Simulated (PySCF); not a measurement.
# C7H11Cl: excited-state calculation

- system: C7H11Cl
- method: TDDFT X3LYP/def2-SVPD, vertical, gas phase, core orbitals frozen in the response (PySCF 2.14.0)

The geometry comes from this level: GFN2-xTB. It belongs to a series of runs on one base structure; here: X3LYP/def2-SVPD; 6 states.

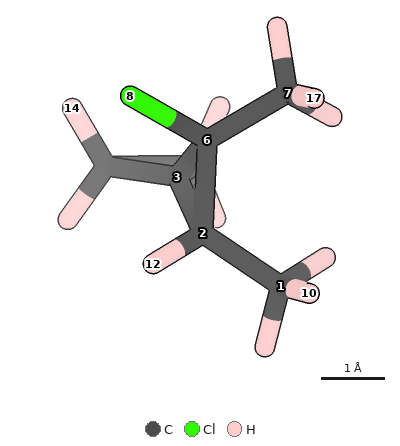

Figure 1. The structure as given in the input (stick view, seen at a tilt; atoms are numbered from 1 in the order of the input). Bond lengths as drawn: C–C 1.48 to 1.52 Å, C–Cl 1.78 Å and C–H 1.08 to 1.09 Å.

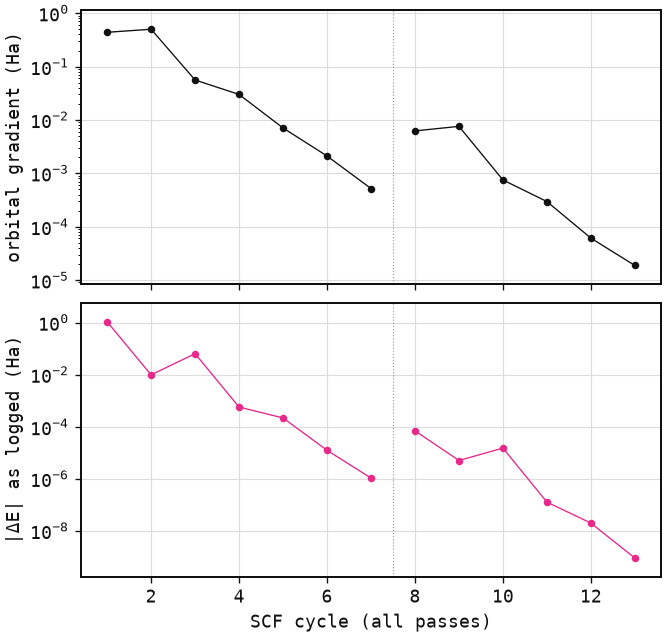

Figure 2. Convergence of the self-consistent field: orbital gradient and size of the energy change against the SCF cycle. The dotted line marks the change from a coarse to the final integration grid. The first 7 cycles use a coarse grid, the final grid takes over at cycle 8, and the field converges after 13 cycles in all.

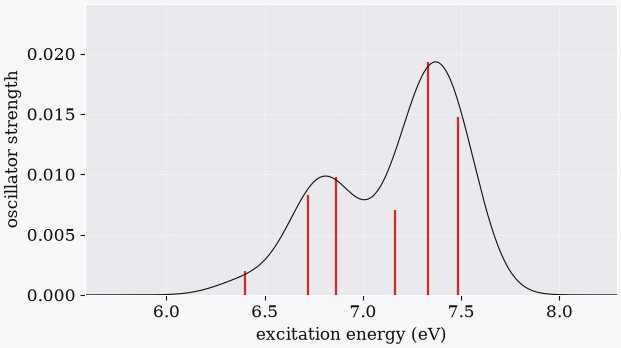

Figure 3. Computed excitations as sticks (degenerate states added up, dark ones marked on the axis), with a Gaussian envelope of 0.35 eV full width at half maximum, scaled to the tallest. Of the 6 states the lowest lies at 6.40 eV (f = 0.002); the strongest line is at 7.33 eV, or 169 nm (f = 0.019).

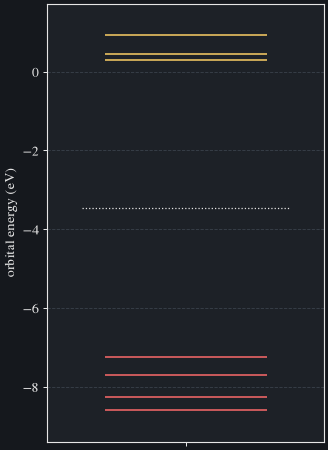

Figure 4. Orbital energies near the frontier; the dotted line parts filled from empty levels, and levels within 0.02 eV of each other stand side by side. Highest filled −7.25 eV, lowest empty 0.30 eV, 7.55 eV apart.

The input that produced these results follows, with the program's output.

### The input
```
{"job": {"kind": "uv", "xc": "X3LYP", "basis": "def2-SVPD", "nstates": 6, "ntriplets": 0, "tda": false}, "charge": 0, "multiplicity": 1}
C     -1.512467    -1.343271    -0.450826
C     -0.275186    -0.615790    -0.919034
C      0.751852    -0.131810     0.041644
C      2.184840    -0.359045     0.330170
C      1.161443    -0.396251     1.440272
C     -0.079107     0.867808    -0.659871
C     -1.094216     1.718722     0.054137
Cl     0.713992     1.773400    -1.970267
H     -1.764702    -1.069904     0.570196
H     -2.359206    -1.112100    -1.094610
H     -1.339853    -2.417476    -0.484855
H      0.095638    -0.969888    -1.875684
H      2.630778    -1.289698     0.010963
H      2.855016     0.486461     0.278478
H      0.912034    -1.353676     1.874621
H      1.143120     0.421614     2.145939
H     -1.909422     1.984147    -0.616654
H     -1.498056     1.181119     0.907800
H     -0.626299     2.634890     0.410120
```

The first line tells a small driver script what to run in PySCF; the rest is the geometry in Å.

Launched with:
```bash
OMP_NUM_THREADS=1 python <driver script> task.json out
```

### The program's output
```
coarse grid: 16048 points
cycle   1  E = -732.8513272313  dE =  1.073e+00  |g| = 4.392e-01  |ddm| = 1.073e+01
cycle   2  E = -732.8414532493  dE =  9.874e-03  |g| = 5.010e-01  |ddm| = 2.328e+00
cycle   3  E = -732.9053323579  dE = -6.388e-02  |g| = 5.604e-02  |ddm| = 1.084e+00
cycle   4  E = -732.9059036683  dE = -5.713e-04  |g| = 3.007e-02  |ddm| = 2.840e-01
cycle   5  E = -732.9061216850  dE = -2.180e-04  |g| = 7.072e-03  |ddm| = 1.280e-01
cycle   6  E = -732.9061341445  dE = -1.246e-05  |g| = 2.109e-03  |ddm| = 2.492e-02
cycle   7  E = -732.9061352159  dE = -1.071e-06  |g| = 5.183e-04  |ddm| = 5.835e-03
final grid: 149296 points
cycle   8  E = -733.0076167292  dE = -6.999e-05  |g| = 6.228e-03  |ddm| = 2.948e-01
cycle   9  E = -733.0076116718  dE =  5.057e-06  |g| = 7.578e-03  |ddm| = 3.344e-02
cycle  10  E = -733.0076268614  dE = -1.519e-05  |g| = 7.498e-04  |ddm| = 1.730e-02
cycle  11  E = -733.0076269893  dE = -1.279e-07  |g| = 2.951e-04  |ddm| = 2.755e-03
cycle  12  E = -733.0076270092  dE = -1.994e-08  |g| = 6.087e-05  |ddm| = 9.188e-04
cycle  13  E = -733.0076270101  dE = -9.086e-10  |g| = 1.870e-05  |ddm| = 2.902e-04
converged SCF energy = -733.0076270101

Static polarisability (au): isotropic 94.524, principal 85.269 96.409 101.894

Singlet excitations
state   eV       nm        f      main configurations
  1   6.3998    193.7   0.00195   H->L+1 0.77, H->L 0.18
  2   6.7184    184.5   0.00828   H->L 0.79, H->L+1 0.18
  3   6.8615    180.7   0.00977   H-1->L+1 0.70, H-1->L 0.23
  4   7.1611    173.1   0.00707   H-1->L 0.74, H-1->L+1 0.23
  5   7.3334    169.1   0.01932   H->L+2 0.95
  6   7.4823    165.7   0.01473   H->L+3 0.84, H->L+4 0.09
```

### Key numbers

```json
{"quantity": "outcome", "value": "converged"}
{"quantity": "total energy", "value": "−733.007627 hartree"}
{"quantity": "HOMO", "value": "−7.25 eV"}
{"quantity": "LUMO", "value": "0.30 eV"}
{"quantity": "dipole moment", "value": "2.28 D"}
{"quantity": "mean polarisability", "value": "94.52 a.u."}
{"quantity": "lowest excitation", "value": "6.40 eV"}
{"quantity": "hardware", "value": "1 CPU thread, shared host"}
{"quantity": "wall time", "value": "1.9 min"}
{"quantity": "peak memory", "value": "1.1 GiB"}
```

Settings noted for this run: X3LYP/def2-SVPD; 6 states.
